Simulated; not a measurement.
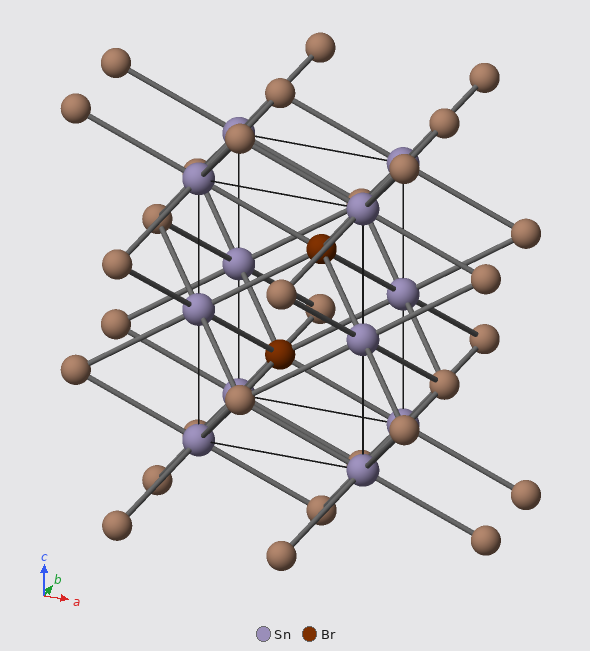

The image is a ball-and-stick drawing of a crystal, viewed slightly off an axis. Atoms at the boundary of the conventional unit cell (the box) are drawn once for each face, edge or corner they touch. Bonded atoms from the next cells complete the picture, in fainter colours. Cell: a = 5.05 Å, b = 5.05 Å, c = 6.24 Å, α = 90.00°, β = 90.00°, γ = 120.00°.

The cell started as a structure type filled with these elements by a generator (whether the compound takes this form wasn't checked). Earlier steps of the study may have refined or changed the cell and positions. It was run through an electronic-structure code as a DFT input.

### Notes on the structure:

Chemical formula SnBr. The lattice is primitive hexagonal and the space group P6_3/mmc (No. 194). Its structure type: nickel arsenide (NiAs) type. The cell comprises 2 formula units: 2 Sn, 2 Br.

Level of theory and settings: DFT PBE, scalar-relativistic, plane waves, PAW, plane waves up to 420 eV, a 12×12×8 k-point grid, Gaussian smearing of 0.1 eV, no spin polarisation.

### What is the band gap, if any?

A metal: bands cross the Fermi level.

### Predict the Bader charges.

Sn +0.63 e; Br -0.63 e.

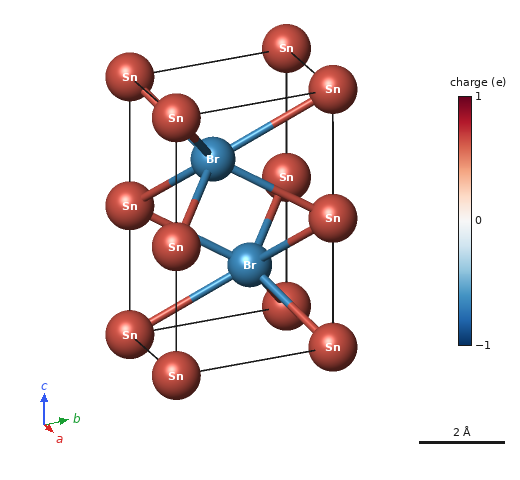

The atoms coloured by those charges. The run's cell of 4 atoms is drawn.

### Does this geometry sit at a stationary point of the energy?

Yes. All forces vanish to within 0.01 eV/Å. The pressure is 0.0 GPa, close to zero.

The PBE single point behind this (4 atoms in its input) took 80 s (wall time) on one thread of Arm Neoverse V2, with a peak memory of 0.69 GiB. Command: `dft run input.yaml --threads 1 --pin off --max-ram 2560MiB --backend cpu --events-out ev --progress --plain --runs-dir out`. The host was shared with other jobs. The program was a development build.
